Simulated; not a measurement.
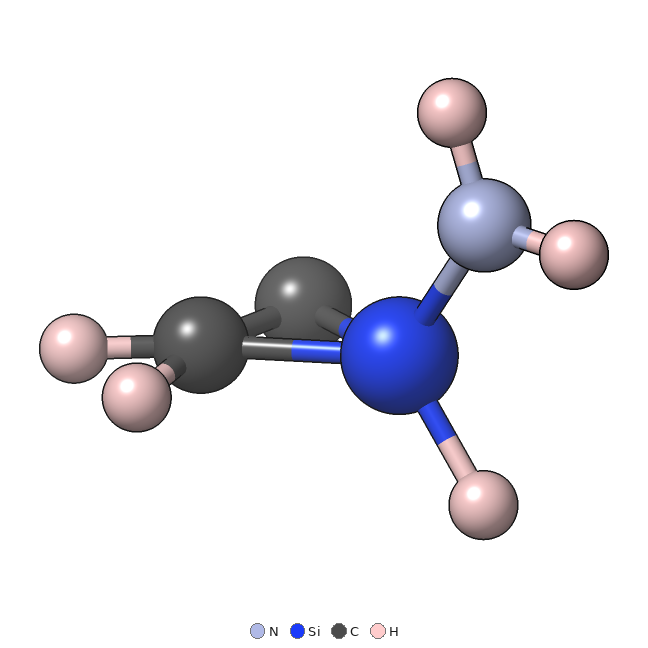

Starting geometry of the run.

Input file:

```yaml
crystal:
  periodic: [false, false, false]
  atoms:
    - {symbol: N, position_ang: [-0.228164, 1.305628, -1.078883]}
    - {symbol: Si, position_ang: [0.533911, 0.202614, -0.033844]}
    - {symbol: C, position_ang: [-0.032252, -1.469806, 0.277934]}
    - {symbol: C, position_ang: [-0.276434, -0.650144, 1.319075]}
    - {symbol: H, position_ang: [0.277387, 2.038306, -1.544442]}
    - {symbol: H, position_ang: [-1.208257, 1.292471, -1.299708]}
    - {symbol: H, position_ang: [1.961503, 0.590775, -0.005335]}
    - {symbol: H, position_ang: [-0.249648, 0.057995, 2.107378]}
    - {symbol: H, position_ang: [-0.769905, -0.794904, 2.275094]}
basis:
  gaussian: {orbitals: def2-SVP}
hamiltonian: {xc: pbe, dispersion: d4}
relax: {f_tol: 0.03, max_steps: 250}
```

It was started with:

```sh
dft run in.yaml --threads 2 --pin off --events-out ev --progress --plain --max-ram 4352MiB
```

Result (its end):

```
974 factors; their error is unknown
mean field -11507.11028306 eV, -422.8785031029 hartree, gradient 1.9e-5 eV, S^2 0.000000; 1 other end points of the search recorded, 0 dependent functions left out
the calculation of the forces begins
reference -11507.11031695 eV, -422.8785043485 hartree; 19, 19 occupied and 66, 66 virtual orbitals, 974 factors
Total energy: -11507.27795572 eV, -422.8846649594 hartree
Atom 0 at    -0.295606     1.403289    -1.533721 Å, force    -0.028811    -0.017215    -0.006360 eV/Å
Atom 1 at     0.384429     1.145719     0.034382 Å, force     0.019992     0.018651     0.014866 eV/Å
Atom 2 at     0.154746    -0.235288     0.999783 Å, force     0.003261    -0.007052    -0.000299 eV/Å
Atom 3 at    -0.192663    -1.195803     1.845723 Å, force    -0.004633     0.008086     0.002794 eV/Å
Atom 4 at     0.293061     1.749065    -2.295205 Å, force     0.013679     0.002738     0.002172 eV/Å
Atom 5 at    -1.000797     0.747218    -1.877315 Å, force    -0.001595     0.008690    -0.008603 eV/Å
Atom 6 at     1.352422     2.219743     0.389003 Å, force    -0.000336    -0.000211    -0.007388 eV/Å
Atom 7 at     0.399105    -2.129365     1.953140 Å, force    -0.000475    -0.003250     0.002838 eV/Å
Atom 8 at    -1.086557    -1.131643     2.501479 Å, force    -0.001082    -0.010435    -0.000020 eV/Å
Dipole moment:    -0.040205     0.067608    -0.395844 e Å
```

Cost: the run behind this (9 atoms in its input) needed 45 s on 2 threads of Arm Neoverse V1. The host was shared, and the program was a development build.
